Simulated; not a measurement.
# Current against voltage: bond stretched by 1.5 Å, between Pt atomic chains

Aim: the current at finite bias, with the potential solved under it.

Calculated with an electronic-structure code; DFT PBE, plane waves, PAW; current against voltage, self-consistent under bias.

## 1. Set-up

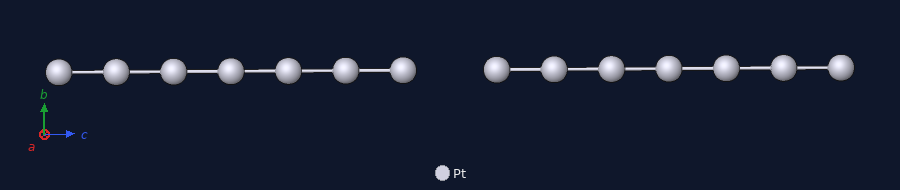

Start, viewed in part; platinum light grey. Drawn is a stretch of 32 Å of the 80 Å that the atoms span along c, seen along the normal of the bc plane.

The cell holds 34 atoms: 34 Pt. Cell: a = 6.000 Å, b = 6.000 Å, c = 94.040 Å, α = 90.0°, β = 90.0°, γ = 90.0°. Electrodes: Pt atomic chain; the apex atoms were set 3.880 Å apart. Regions: lower lead, 17 atoms (17 Pt); upper lead, 17 atoms (17 Pt). Vacuum lies along a, b and c.

## 2. Current against voltage

Vacuum beyond both ends lets the two leads hold different Fermi levels, and the density is solved anew at each bias. Each lead has 17 atoms, since a wire screens slowly.

Contents of input.yaml:

```yaml
crystal:
  lattice:
    - [6.0, 0.0, 0.0]
    - [0.0, 6.0, 0.0]
    - [0.0, 0.0, 94.04]
  atoms:
    - { symbol: Pt, position: [0.5, 0.5, 0.0], spin: 0.6 }
    - { symbol: Pt, position: [0.5, 0.5, 0.025308379], spin: 0.6 }
    - { symbol: Pt, position: [0.5, 0.5, 0.050616759], spin: 0.6 }
    - { symbol: Pt, position: [0.5, 0.5, 0.075925138], spin: 0.6 }
    - { symbol: Pt, position: [0.5, 0.5, 0.101233518], spin: 0.6 }
    - { symbol: Pt, position: [0.5, 0.5, 0.126541897], spin: 0.6 }
    - { symbol: Pt, position: [0.5, 0.5, 0.151850276], spin: 0.6 }
    - { symbol: Pt, position: [0.5, 0.5, 0.177158656], spin: 0.6 }
    - { symbol: Pt, position: [0.5, 0.5, 0.202467035], spin: 0.6 }
    - { symbol: Pt, position: [0.5, 0.5, 0.227775415], spin: 0.6 }
    - { symbol: Pt, position: [0.5, 0.5, 0.253083794], spin: 0.6 }
    - { symbol: Pt, position: [0.5, 0.5, 0.278392174], spin: 0.6 }
    - { symbol: Pt, position: [0.5, 0.5, 0.303700553], spin: 0.6 }
    - { symbol: Pt, position: [0.5, 0.5, 0.329008932], spin: 0.6 }
    - { symbol: Pt, position: [0.5, 0.5, 0.354317312], spin: 0.6 }
    - { symbol: Pt, position: [0.5, 0.5, 0.379625691], spin: 0.6 }
    - { symbol: Pt, position: [0.5, 0.5, 0.404934071], spin: 0.6 }
    - { symbol: Pt, position: [0.5, 0.5, 0.446193109], spin: 0.6 }
    - { symbol: Pt, position: [0.5, 0.5, 0.471501489], spin: 0.6 }
    - { symbol: Pt, position: [0.5, 0.5, 0.496809868], spin: 0.6 }
    - { symbol: Pt, position: [0.5, 0.5, 0.522118248], spin: 0.6 }
    - { symbol: Pt, position: [0.5, 0.5, 0.547426627], spin: 0.6 }
    - { symbol: Pt, position: [0.5, 0.5, 0.572735006], spin: 0.6 }
    - { symbol: Pt, position: [0.5, 0.5, 0.598043386], spin: 0.6 }
    - { symbol: Pt, position: [0.5, 0.5, 0.623351765], spin: 0.6 }
    - { symbol: Pt, position: [0.5, 0.5, 0.648660145], spin: 0.6 }
    - { symbol: Pt, position: [0.5, 0.5, 0.673968524], spin: 0.6 }
    - { symbol: Pt, position: [0.5, 0.5, 0.699276903], spin: 0.6 }
    - { symbol: Pt, position: [0.5, 0.5, 0.724585283], spin: 0.6 }
    - { symbol: Pt, position: [0.5, 0.5, 0.749893662], spin: 0.6 }
    - { symbol: Pt, position: [0.5, 0.5, 0.775202042], spin: 0.6 }
    - { symbol: Pt, position: [0.5, 0.5, 0.800510421], spin: 0.6 }
    - { symbol: Pt, position: [0.5, 0.5, 0.825818801], spin: 0.6 }
    - { symbol: Pt, position: [0.5, 0.5, 0.85112718], spin: 0.6 }
magnetization:
  spin_polarized: true
kpoints:
  mp_grid: { grid: [1, 1, 1] }
scf:
  occupations: { method: fermi_dirac, width: 0.1 }
hamiltonian:
  xc: pbe
output:
  current_voltage:
    leads: [[10, 11], [22, 23]]
    bias: [0.3, 0.6, 1.0, 1.5]
    electrode_ends: [16, 17]
    kmesh: [1, 1]
  write_potential: true
  write_density: true
  volumetric_format: npy
basis:
  ecutwfc: "340 eV"
```

The run is started by

```bash
dft run input.yaml --threads 8 --pin off --max-ram 16384MiB --backend cpu --events-out ev --progress --plain --runs-dir out
```

Numbers of over 12 decimals in the logs are rounded to 6 here.

Log:

```text
Warning: basis.ecutwfc = 340 eV is below the records' recommended 420 eV, and the density's cutoff is lower with it unless basis.ecutrho_ratio is high enough to keep the records' density cutoff: compare with a run at a higher cutoff
Engine: dft, aarch64-unknown-linux-gnu
Pseudopotentials: kind: paw
Pseudopotential: Pt, paw, valence charge 18, recommended cutoff 420 eV (normal), Pt.paw
Functional definition: PBE
  parameter kappa = 0.804
  parameter beta = 0.066725
  exchange = pbe_x(kappa = kappa, mu = beta*pi^2/3)
  correlation = pbe_c(beta = beta)
Crystal: 34 atoms, lattice volume = 3385.440 Å³
Basis set: ecut = 340 eV, 47927 PW (Γ)
Bands: 380, of which v1, the nominal top of the filled ones, is band 306 counted from 1 (305 counted from 0)
Symmetry: 16 space group operations
Space group: P4/mmm (ITA 123), of the structure as read, at distance tolerance 1.5e-4 Å
Magnetic group: BNS 123.339 (UNI 999), of the structure as read, at distance tolerance 1.5e-4 Å
k-points: 1
Non-local potential: Pt, projectors of the file, l = 0: 3, l = 1: 2, l = 2: 2, l = 3: 1
PAW form: soft (Blöchl's): semilocal exchange-correlation on the pseudo side does not see the compensation charge
PAW one-centre angular grid: Pt, 590 points (default); XC on 64 Gauss nodes
Initial density: superposition of atomic densities (neutral atoms: chi_scale 0, normalization atom)
Starting moments: Σ|m| = 20.4 μB on 34 of 34 sites
Initial wavefunctions: pseudopotential atomic-orbital guess
Functional: x = pbe(κ = 0.804, μ = 0.219515), c = pbe(β = 0.066725)
SCF iter   1: F=—  HF=-425689.937357 eV  |F-HF|=—  |Δ(HF+E_count)|=         —  Δρ=2.09e-2 (↑2.09e-2 ↓1.41e-2)  dr2=2.72e1  dr2_m=1.93e0  M=6.859 μB ∫|m|=6.992 μB  β_m=0.30  ethr=3.10e-3  ⟨swp⟩=6.0  Hψ=2839  notcnv=0  defer=24
Mixer restart at iter 1: flushing history
preconditioner: auto → none  [metal: Δε(μ)=0.077 eV  Ē_g=5.229 eV  σ=0.100 eV  W_gap=0.19  n_scr=444 (ndim 8)  ℏωp=11.8 eV  f_vac=0.636  D(μ)=71.82/eV (n_scr^D=410)  sad-step TF]
SCF iter   2: F=—  HF=-425691.712784 eV  |F-HF|=—  |Δ(HF+E_count)|=    1.78e0  Δρ=1.42e-2 (↑1.42e-2 ↓1.01e-2)  dr2=1.18e1  dr2_m=1.16e0  M=5.901 μB ∫|m|=6.069 μB  β_m=0.57  ethr=3.10e-3  ⟨swp⟩=2.0  Hψ=889  notcnv=0  defer=51
SCF iter   3: F=—  HF=-425726.341750 eV  |F-HF|=—  |Δ(HF+E_count)|=    3.46e1  Δρ=2.04e-2 (↑1.53e-2 ↓2.04e-2)  dr2=4.35e3  dr2_m=4.68e-1  M=3.693 μB ∫|m|=3.831 μB  β_m=0.30  ethr=1.94e-3  ⟨swp⟩=7.5  Hψ=2409  notcnv=0  defer=76  recentre
SCF iter   4: F=—  HF=-425712.053596 eV  |F-HF|=—  |Δ(HF+E_count)|=    1.43e1  Δρ=1.99e-2 (↑1.36e-2 ↓1.99e-2)  dr2=7.38e3  dr2_m=7.42e-1  M=5.674 μB ∫|m|=6.026 μB  β_m=0.16  ethr=1.94e-3  ⟨swp⟩=4.5  Hψ=1209  notcnv=0  defer=60
SCF iter   5: F=—  HF=-425702.736087 eV  |F-HF|=—  |Δ(HF+E_count)|=    9.32e0  Δρ=1.67e-2 (↑9.94e-3 ↓1.67e-2)  dr2=3.19e3  dr2_m=8.69e-1  M=6.230 μB ∫|m|=6.855 μB  β_m=0.08  ethr=1.94e-3  ⟨swp⟩=3.0  Hψ=928  notcnv=0  defer=74
SCF iter   6: F=—  HF=-425694.817135 eV  |F-HF|=—  |Δ(HF+E_count)|=    7.92e0  Δρ=5.29e-3 (↑4.28e-3 ↓5.29e-3)  dr2=1.98e2  dr2_m=1.92e-1  M=4.181 μB ∫|m|=4.789 μB  β_m=0.09  ethr=1.94e-3  ⟨swp⟩=3.0  Hψ=903  notcnv=0  defer=70
SCF iter   7: F=—  HF=-425694.549219 eV  |F-HF|=—  |Δ(HF+E_count)|=   2.68e-1  Δρ=3.74e-3 (↑2.99e-3 ↓3.74e-3)  dr2=2.18e1  dr2_m=1.08e-1  M=3.454 μB ∫|m|=4.157 μB  β_m=0.06  ethr=1.94e-3  ⟨swp⟩=3.0  Hψ=904  notcnv=0  defer=70
SCF iter   8: F=—  HF=-425694.386455 eV  |F-HF|=—  |Δ(HF+E_count)|=   1.63e-1  Δρ=1.43e-3 (↑1.08e-3 ↓1.43e-3)  dr2=8.30e-1  dr2_m=2.91e-2  M=3.119 μB ∫|m|=4.123 μB  β_m=0.07  ethr=1.94e-3  ⟨swp⟩=2.0  Hψ=773  notcnv=0  defer=60
SCF iter   9: F=—  HF=-425694.382791 eV  |F-HF|=—  |Δ(HF+E_count)|=   3.66e-3  Δρ=1.05e-3 (↑1.01e-3 ↓1.05e-3)  dr2=2.16e-1  dr2_m=2.05e-2  M=2.953 μB ∫|m|=4.018 μB  β_m=0.09  ethr=1.36e-4  ⟨swp⟩=1.5  Hψ=761  notcnv=0  defer=70
[...]
iteration 31: the SCF's residuals had fallen too slowly under its mixing. It goes on by minimising its free energy, and can end on another state than longer mixing would; under `scf.algorithm: density_mixing` no SCF does so, but by `scf.convergence.dm_fallback`
[...]
SCF 1 converged in 43 iterations: F = -425694.421791 eV  dr2 = 1.60e-8
  greatest PAW one-centre occupation: 1.000 electrons in one spin orbital (limit 2), on the Pt atom at site 31 (counted from 0), in its partial waves of l = 0
iteration 43: the least curvature of the free energy that was read at this close is 0.046 (0.378 in the run's own bands): near zero (its residual is 0.090), and the free energy falls along no way that was tried (none was if the reading's last walks met no value under 0.05)
From beside the converged state, stage 1: an SCF sets out from a point there. Its free energy F lies at F - F(close) = +3.659e-2 eV
Symmetry: 1 space group operations
Initial density: handed on by an earlier stage of this run
Starting moments: Σ|m| = 20.4 μB on 34 of 34 sites; this step starts from the density that it was given
Initial wavefunctions: those handed on with the density
[...]
preconditioner: auto → none  [metal: Δε(μ)=0.023 eV  Ē_g=5.247 eV  σ=0.100 eV  W_gap=0.06  n_scr=444 (ndim 8)  ℏωp=11.8 eV  f_vac=0.635  D(μ)=63.92/eV (n_scr^D=366)]
[...]
SCF iter  10: F=—  HF=-425694.421792 eV  |F-HF|=—  |Δ(HF+E_count)|=   7.57e-7  Δρ=5.13e-6 (↑4.69e-6 ↓5.13e-6)  dr2=3.41e-4  dr2_m=6.92e-9  M=1.672 μB ∫|m|=2.733 μB  ethr=1.44e-7  ⟨swp⟩=2.0  Hψ=1696  notcnv=0
SCF iter  11: F=—  HF=-425694.421791 eV  |F-HF|=—  |Δ(HF+E_count)|=   2.17e-7  Δρ=3.80e-6 (↑3.53e-6 ↓3.80e-6)  dr2=2.19e-4  dr2_m=3.69e-9  M=1.672 μB ∫|m|=2.733 μB  ethr=5.58e-8  ⟨swp⟩=2.0  Hψ=1696  notcnv=0
SCF iter  12: F=—  HF=-425694.421791 eV  |F-HF|=—  |Δ(HF+E_count)|=   2.36e-7  Δρ=1.59e-6 (↑1.55e-6 ↓1.59e-6)  dr2=2.75e-5  dr2_m=4.68e-10  M=1.671 μB ∫|m|=2.732 μB  ethr=3.58e-8  ⟨swp⟩=2.0  Hψ=1699  notcnv=0
SCF iter  13: F=—  HF=-425694.421791 eV  |F-HF|=—  |Δ(HF+E_count)|=   3.41e-8  Δρ=1.05e-6 (↑1.03e-6 ↓1.05e-6)  dr2=2.06e-5  dr2_m=8.16e-11  M=1.671 μB ∫|m|=2.732 μB  ethr=4.49e-9  ⟨swp⟩=1.0  Hψ=1528  notcnv=0
SCF iter  14: F=—  HF=-425694.421791 eV  |F-HF|=—  |Δ(HF+E_count)|=   1.37e-8  Δρ=7.93e-7 (↑7.68e-7 ↓7.93e-7)  dr2=1.14e-5  dr2_m=7.64e-11  M=1.671 μB ∫|m|=2.732 μB  ethr=3.36e-9  ⟨swp⟩=1.0  Hψ=1528  notcnv=0
SCF iter  15: F=—  HF=-425694.421791 eV  |F-HF|=—  |Δ(HF+E_count)|=   1.39e-8  Δρ=2.52e-7 (↑2.34e-7 ↓2.52e-7)  dr2=6.08e-7  dr2_m=2.10e-11  M=1.671 μB ∫|m|=2.733 μB  ethr=1.86e-9  ⟨swp⟩=1.0  Hψ=1528  notcnv=0
[...]
smearing (spin ↓): bands 304 to 305 share 0.936 electrons (they would hold 1.164 with every lower band full and every higher one empty; bands counted from 0; each is filled to between 0.4682 and 0.4682 of a full level; at each k-point the levels lie within 4.4e-16 eV, against a smearing width of 0.1000 eV). The entropy term TS of this state is 2.1623 eV
bias +0 V, iteration  1: dr2 1.66e1 eV, mean Fermi level -1.7004 eV
bias +0 V, iteration  2: dr2 5.16e0 eV, mean Fermi level -1.7063 eV
bias +0 V, iteration  3: dr2 2.08e-1 eV, mean Fermi level -1.7132 eV
bias +0 V, iteration  4: dr2 4.20e-2 eV, mean Fermi level -1.7159 eV
bias +0 V, iteration  5: dr2 1.09e-2 eV, mean Fermi level -1.7087 eV
bias +0 V, iteration  6: dr2 4.01e-2 eV, mean Fermi level -1.7126 eV
bias +0 V, iteration  7: dr2 1.21e-2 eV, mean Fermi level -1.7115 eV
bias +0 V, iteration  8: dr2 3.36e-3 eV, mean Fermi level -1.7106 eV
bias +0 V, iteration  9: dr2 7.84e-3 eV, mean Fermi level -1.7097 eV
bias +0 V, iteration 10: dr2 3.60e-3 eV, mean Fermi level -1.7094 eV
bias +0 V, iteration 11: dr2 3.66e-4 eV, mean Fermi level -1.7105 eV
bias +0 V, iteration 12: dr2 8.07e-5 eV, mean Fermi level -1.7104 eV
bias +0 V, iteration 13: dr2 5.95e-5 eV, mean Fermi level -1.7106 eV
bias +0 V, iteration 14: dr2 1.45e-5 eV, mean Fermi level -1.7106 eV
bias +0 V, iteration 15: dr2 1.33e-5 eV, mean Fermi level -1.7105 eV
bias +0 V, iteration 16: dr2 1.40e-5 eV, mean Fermi level -1.7105 eV
bias +0 V, iteration 17: dr2 8.73e-6 eV, mean Fermi level -1.7105 eV
bias +0 V, iteration 18: dr2 5.72e-6 eV, mean Fermi level -1.7105 eV
bias +0 V, iteration 19: dr2 2.19e-6 eV, mean Fermi level -1.7105 eV
bias +0 V, iteration 20: dr2 6.66e-7 eV, mean Fermi level -1.7105 eV
bias +0 V, iteration 21: dr2 9.41e-8 eV, mean Fermi level -1.7105 eV
bias +0.3 V, iteration  1: dr2 4.44e2 eV, mean Fermi level -1.7061 eV
bias +0.3 V, iteration  2: dr2 1.62e1 eV, mean Fermi level -1.7113 eV
bias +0.3 V, iteration  3: dr2 5.34e0 eV, mean Fermi level -1.7111 eV
bias +0.3 V, iteration  4: dr2 1.35e-1 eV, mean Fermi level -1.7114 eV
bias +0.3 V, iteration  5: dr2 6.42e-2 eV, mean Fermi level -1.7102 eV
bias +0.3 V, iteration  6: dr2 2.03e-2 eV, mean Fermi level -1.7096 eV
bias +0.3 V, iteration  7: dr2 4.54e-3 eV, mean Fermi level -1.7092 eV
bias +0.3 V, iteration  8: dr2 1.44e-3 eV, mean Fermi level -1.7093 eV
bias +0.3 V, iteration  9: dr2 6.38e-4 eV, mean Fermi level -1.7092 eV
bias +0.3 V, iteration 10: dr2 2.77e-4 eV, mean Fermi level -1.7091 eV
bias +0.3 V, iteration 11: dr2 1.64e-4 eV, mean Fermi level -1.7091 eV
bias +0.3 V, iteration 12: dr2 2.91e-5 eV, mean Fermi level -1.7091 eV
bias +0.3 V, iteration 13: dr2 5.07e-5 eV, mean Fermi level -1.7091 eV
bias +0.3 V, iteration 14: dr2 1.37e-5 eV, mean Fermi level -1.7091 eV
bias +0.3 V, iteration 15: dr2 6.54e-6 eV, mean Fermi level -1.7091 eV
bias +0.3 V, iteration 16: dr2 3.11e-6 eV, mean Fermi level -1.7091 eV
bias +0.3 V, iteration 17: dr2 6.55e-7 eV, mean Fermi level -1.7091 eV
bias +0.3 V, iteration 18: dr2 1.07e-7 eV, mean Fermi level -1.7091 eV
bias +0.3 V, iteration 19: dr2 5.20e-8 eV, mean Fermi level -1.7091 eV
[...]
bias +1.5 V, iteration 17: dr2 7.06e-6 eV, mean Fermi level -1.6940 eV
bias +1.5 V, iteration 18: dr2 1.56e-5 eV, mean Fermi level -1.6941 eV
bias +1.5 V, iteration 19: dr2 2.81e-6 eV, mean Fermi level -1.6940 eV
bias +1.5 V, iteration 20: dr2 6.92e-6 eV, mean Fermi level -1.6940 eV
bias +1.5 V, iteration 21: dr2 2.92e-6 eV, mean Fermi level -1.6940 eV
bias +1.5 V, iteration 22: dr2 1.63e-6 eV, mean Fermi level -1.6940 eV
bias +1.5 V, iteration 23: dr2 8.34e-7 eV, mean Fermi level -1.6940 eV
bias +1.5 V, iteration 24: dr2 1.67e-7 eV, mean Fermi level -1.6940 eV
bias +1.5 V, iteration 25: dr2 2.14e-7 eV, mean Fermi level -1.6940 eV
bias +1.5 V, iteration 26: dr2 3.01e-7 eV, mean Fermi level -1.6940 eV
bias +1.5 V, iteration 27: dr2 1.04e-7 eV, mean Fermi level -1.6940 eV
bias +1.5 V, iteration 28: dr2 6.59e-8 eV, mean Fermi level -1.6940 eV
transmission: 20 of 120 steps passed
transmission: 32 of 120 steps passed
[...]
transmission: 120 of 120 steps passed
WARN: The output density's exchange-correlation potential varies sharply where the density is thin. Do not read a vacuum level from v_tot or v_xc, or from such a field of the output density. On a cell that repeats whose density bears no net charge and no dipole along the vacuum's axis use v_es (v_loc + v_h of the components); under efield.dipole_correction with no amplitude use v_es + v_field, which holds any externa [...]
SCF converged after 43 iterations
Stability not told: the SCF's own minimisation came to no verdict on its close, and a probe of this close did not settle it; the lowest value that the minimisation read is 7.4e-2 (residual 7.4e-2): no lower mode is shown, and none is ruled out
Magnetization: 1.6713 μB (306.8357 up, 305.1643 down)
Absolute magnetization: 2.7351 μB (∫|ρ↑−ρ↓|, with the PAW one-centre terms)
Spin contamination: 0.0899 ħ² per cell (⟨S²⟩ above its minimum at these occupations)
Per-site moments (μB) at R_I (Å): [(0.196755, 0.981750), (0.147170, 0.981750), (0.025721, 0.981750), (-0.052253, 0.981750), (-0.031825, 0.981750), (0.030141, 0.981750), (0.039842, 0.981750), (-0.00241781, 0.981750), (-0.032518, 0.981750), (-0.00530399, 0.981750), (0.036382, 0.981750), (0.029260, 0.981750), (-0.025204, 0.981750), (-0.045334, 0.981750), (0.019439, 0.981750), (0.124262, 0.981750), (0.168951, 0.981750),  [...]
Free energy (F): -425694.421791 eV
Harris-Foulkes:  -425694.421791 eV  (|F-HF|=1.61e-8)
Internal energy: -425692.259533 eV  (E = F + TS)
E sigma→0 (E₀):  -425693.340662 eV
Entropy (-TS):   -2.162258 eV (-63.596 meV/atom)
Fermi energy:    -1.733075 eV
--- Per-component energies (eV) ---
  E_band       = -18816.900588
  E_kinetic    = 21620.693464
  E_local      = -353668.021235  (includes V_loc(G=0)·N_el)
  E_nonlocal   = 6854.333913
  E_hartree    = 163201.104217
  E_xc         = -8789.912694
  E_vxc        = -10135.640808  (∫ρ·V_xc dr)
  E_paw        = -321472.720694  (= ΣΔE_a)
  E_vpaw       = -9890.549775  (= ΣTr[D̂ρ^β])
  E_aug_tail   = 0.019333  (compensation charges beyond the density's cutoff)
  E_ewald      = 66562.244162
  E_smearing   = -2.162258  (= −TS)
  E_closure    = -0.000000  (closes the sum)
  Σ components = -425694.421791   (vs F -425694.421791, Δ=0.00e0)
--- Band table (eV) ---
  k-point 0 ↑: bands = [... 302 lower, -1.8332, -1.8221, -1.7986, -1.7986, -1.7728, -1.7728, -1.6651, -1.6584, ... 70 higher]
  k-point 0 ↓: bands = [... 302 lower, -1.7720, -1.7600, -1.7203, -1.7203, -1.6933, -1.6933, -1.6267, -1.6166, ... 70 higher]
--- Current–voltage curve ---
  leads      : [10, 11] from 94.04 to 132.12 and [22, 23] from 136.00 to 174.08 Å, reservoirs outside 118.27 and 149.85
  electrodes : end at 132.12 and 136.00 Å
  density    : 417 bands, filled at a thermal energy of 2.585e-2 eV; current at 300 K
  bias (V)   current (A)   every other point   every other energy   edges, levels   drop (V)   electrons moved   misfit (meV)   iterations
        +0      0.0000e0                   -             0.0000e0        0.0000e0     +0.000            0.00e0           62.9   21
      +0.3     1.2839e-5                   -            1.2839e-5      2.2192e-10     +0.237           1.62e-2           65.1   19
      +0.6     2.4135e-5                   -            2.4135e-5      2.7783e-11     +0.483           3.33e-2           66.3   15
        +1     3.6340e-5                   -            3.6340e-5      3.1148e-12     +0.819           5.65e-2           64.0   15
      +1.5     4.9251e-5                   -            4.9252e-5       1.3441e-9     +1.266           8.70e-2           66.1   28
  At 0 V the conductance is 4.3344e-5 S, 1.2040e14 S/m².
```

The job ended after 45 min (8 threads of Arm Neoverse V2, shared host; peak memory 8.7 GiB; 5.8 h of CPU time).

This step gave:

| Item | Value |
| --- | --- |
| conductance at zero bias | 0.5594 G₀ |
| current at the highest bias | 49.25 μA |
| largest misfit of the leads | 66.32 meV |

Cell area 36.000 Å^2. Table of current through one cell by bias:

| bias (V) | current (μA) | current ampere up (μA) | current ampere dn (μA) |
| --- | --- | --- | --- |
| 0.000 | 0 | 0 | 0 |
| 0.300 | 12.8 | 6.63 | 6.21 |
| 0.600 | 24.1 | 12.3 | 11.9 |
| 1.000 | 36.3 | 18.7 | 17.6 |
| 1.500 | 49.3 | 25.9 | 23.4 |

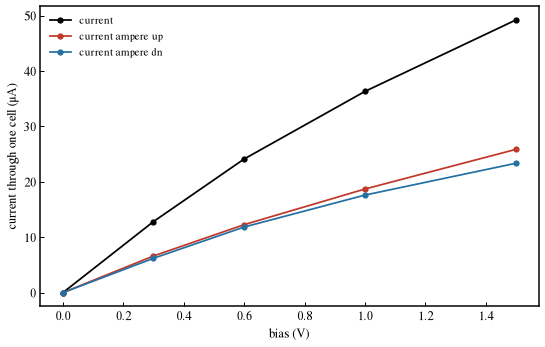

Current through one cell, plotted against bias.

Bias 0 V. The transmission and channels at 0 V by energy, zero at the mean Fermi level:

| energy (eV) | transmission, up | transmission, down | channels left up | channels left dn | channels right up | channels right dn |
| --- | --- | --- | --- | --- | --- | --- |
| -0.259 | 0.618 | 0.405 | 4 | 4 | 4 | 4 |
| -0.233 | 0.625 | 0.418 | 4 | 4 | 4 | 4 |
| -0.207 | 0.629 | 0.431 | 4 | 4 | 4 | 4 |
| -0.181 | 0.629 | 0.444 | 4 | 4 | 4 | 4 |
| -0.155 | 0.626 | 0.457 | 4 | 4 | 4 | 4 |
| -0.129 | 0.620 | 0.470 | 4 | 4 | 4 | 4 |
| -0.103 | 0.613 | 0.483 | 4 | 4 | 4 | 4 |
| -0.078 | 0.605 | 0.496 | 4 | 4 | 4 | 4 |
| -0.052 | 0.597 | 0.508 | 4 | 4 | 4 | 4 |
| -0.026 | 0.590 | 0.521 | 4 | 4 | 4 | 4 |
| 0.000 | 0.584 | 0.533 | 4 | 4 | 4 | 4 |
| 0.026 | 0.578 | 0.546 | 4 | 4 | 4 | 4 |
| 0.052 | 0.573 | 0.560 | 4 | 4 | 4 | 4 |
| 0.078 | 0.568 | 0.576 | 4 | 4 | 4 | 4 |
| 0.103 | 0.564 | 0.594 | 4 | 4 | 4 | 4 |
| 0.129 | 0.561 | 0.616 | 4 | 4 | 4 | 4 |
| 0.155 | 0.559 | 0.645 | 4 | 4 | 4 | 4 |
| 0.181 | 0.558 | 0.686 | 4 | 4 | 4 | 4 |
| 0.207 | 0.560 | 0.738 | 4 | 4 | 4 | 4 |
| 0.233 | 0.569 | 0.784 | 4 | 4 | 4 | 4 |
| 0.259 | 0.478 | 0.787 | 3 | 4 | 3 | 4 |

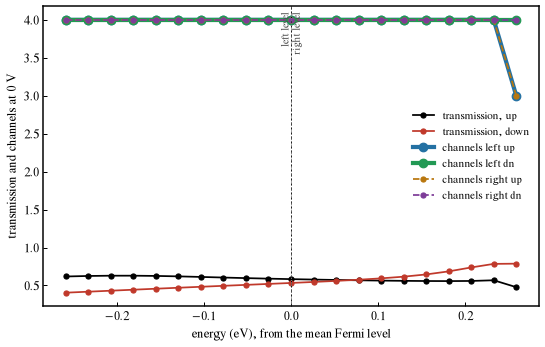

Transmission and channels at 0 V against energy.

Bias 0.6 V. Transmission and channels at 0.6 V against energy, zero at the mean Fermi level:

| energy (eV) | transmission, up | transmission, down | channels left up | channels left dn | channels right up | channels right dn |
| --- | --- | --- | --- | --- | --- | --- |
| -0.491 | 0.484 | 0.344 | 6 | 6 | 4 | 4 |
| -0.388 | 0.501 | 0.378 | 6 | 6 | 4 | 4 |
| -0.310 | 0.509 | 0.403 | 6 | 6 | 4 | 4 |
| -0.207 | 0.520 | 0.438 | 4 | 6 | 4 | 4 |
| -0.103 | 0.536 | 0.479 | 4 | 4 | 4 | 4 |
| -0.052 | 0.549 | 0.504 | 4 | 4 | 4 | 4 |
| 0.000 | 0.518 | 0.526 | 4 | 4 | 3 | 4 |
| 0.103 | 0.531 | 0.552 | 4 | 4 | 3 | 3 |
| 0.207 | 0.534 | 0.572 | 4 | 4 | 3 | 3 |
| 0.259 | 0.535 | 0.575 | 4 | 4 | 3 | 3 |
| 0.310 | 0.537 | 0.573 | 4 | 4 | 3 | 3 |
| 0.388 | 0.542 | 0.562 | 4 | 4 | 3 | 3 |
| 0.465 | 0.553 | 0.541 | 4 | 4 | 3 | 3 |
| 0.491 | 0.513 | 0.531 | 4 | 4 | 1 | 3 |
| 0.517 | 0.523 | 0.521 | 4 | 4 | 1 | 3 |

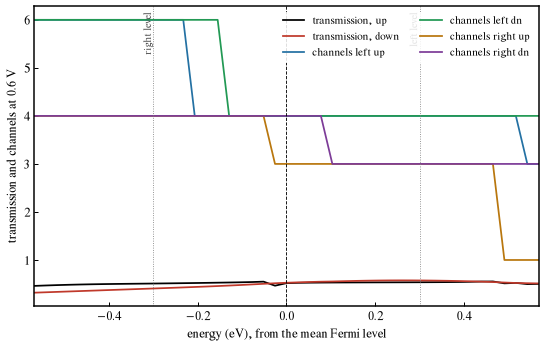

Transmission and channels at 0.6 V, plotted against energy.

(Part 1 of 2 ends here.)

[Logs are printed without paths, hosts, clocks, repeated set-up lines and the standing remarks that a program may print on its own settings, such as how far it seeks lower states.]

[Hosts, paths, dates, database ids (printed as entryN), source tags and the programs' standing remarks are cut or masked in the printed files.]
